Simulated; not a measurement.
Single-point calculation of SnH$_{3}$O

SnH$_{3}$O, multiplicity 2, computed with r2SCAN/def2-SVP, UKS, core potentials def2-SVP.

The geometry was optimised with r2SCAN/def2-SVP.

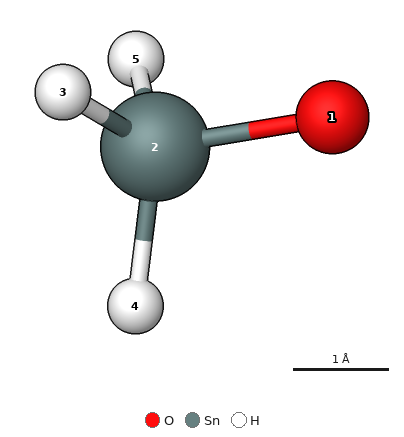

Fig. 1: The structure as given in the input (ball-and-stick view, seen at a tilt; atoms are numbered from 1 in the order of the input). Sticks mark near contacts. Bond lengths as drawn: H–Sn 1.71 Å and O–Sn 2.02 Å.

Summary:

```csv
quantity,value
outcome,converged
total energy,−291.192556 hartree
basis functions,55
⟨S²⟩,0.755
SCF solution under orbital rotations,stable
hardware,"1 thread of Arm Neoverse V2, 24 GiB of memory available, shared host"
wall time,14 s
peak memory,0.14 GiB
```

Input:
```yaml
crystal:
  periodic: [false, false, false]
  atoms:
    - {symbol: O, position_ang: [0.569021, 0.271829, -0.458152]}
    - {symbol: Sn, position_ang: [0.818010, -1.143171, 0.959548]}
    - {symbol: H, position_ang: [2.486525, -1.495903, 0.827850]}
    - {symbol: H, position_ang: [-0.163855, -2.488324, 0.563313]}
    - {symbol: H, position_ang: [0.414800, -0.466531, 2.479441]}
basis:
  gaussian: {orbitals: def2-SVP}
magnetization: {spin_polarized: true, initial_magnetization: 1}
hamiltonian: {xc: {name: r2SCAN}}
```

Launch command:
```bash
dft run input.yaml --threads 1 --pin off --max-ram 3480MiB --events-out events.jsonl --progress --plain --runs-dir runs
```

What the program printed:
```
Functional definition: r2SCAN
  name "r2SCAN"
  parameter k0 = 0.174
  parameter k1 = 0.065
  parameter a1 = 4.9479
  exchange = r2scan_x(k0 = k0, k1 = k1, a1 = a1)
  correlation = r2scan_c
608 factors; their error is unknown
mean field evaluation 1: about -7915.3082 eV, gradient 4.1e1 eV
mean field evaluation 2: about -7750.1992 eV, gradient 1.2e2 eV
mean field evaluation 4: about -7922.8752 eV, gradient 9.9e0 eV
mean field evaluation 8: about -7923.7585 eV, gradient 2.0e-1 eV
mean field evaluation 16: about -7923.7531 eV, gradient 9.2e-4 eV
mean field evaluation 32: about -7923.7531 eV, gradient 4.4e-5 eV
mean field -7923.75310877 eV, -291.1925558344 hartree, gradient 4.2e-6 eV, S^2 0.755214; 3 other end points of the search recorded, 0 dependent functions left out
reference -7923.75312094 eV, -291.1925562817 hartree; 17, 16 occupied and 38, 39 virtual orbitals, 608 factors
Total energy: -7923.75312094 eV, -291.1925562817 hartree
```
